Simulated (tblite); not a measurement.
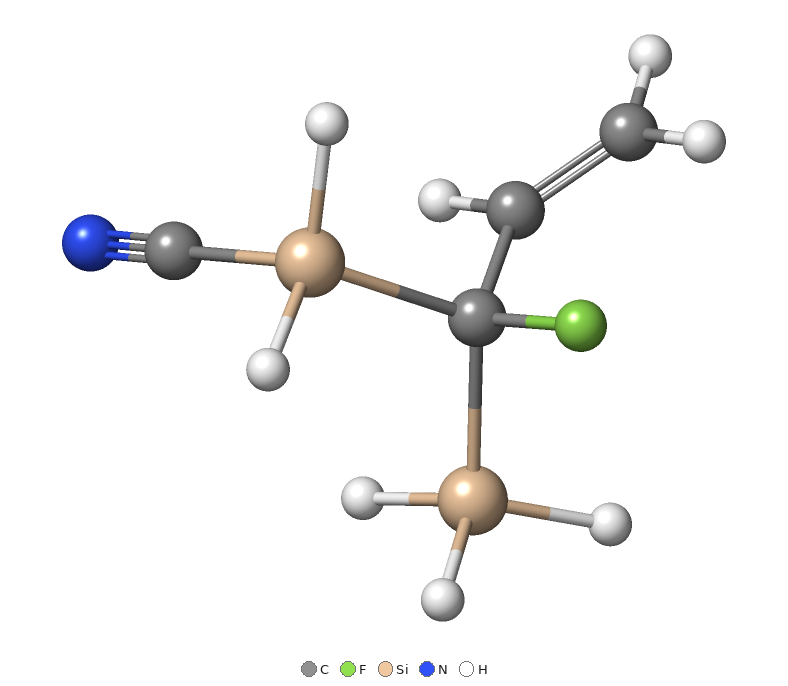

The picture comes from a calculation with tblite.

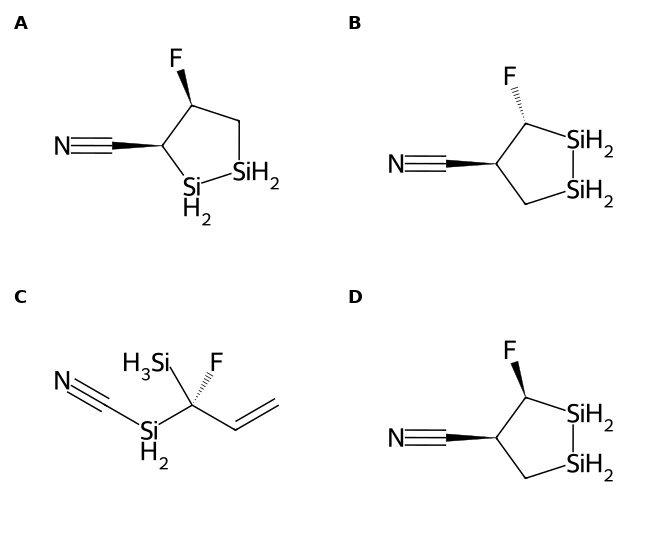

> The first picture shows one of the molecules drawn in the second. Which?

C, `C=C[C@](F)([SiH3])[SiH2]C#N`.

Time and hardware: 4 timed runs behind this (inputs of 16 atoms) took 0.71 to 1.4 s of wall time each, on one thread of Intel Xeon Platinum 8488C. The hosts were shared, so the times are rough.
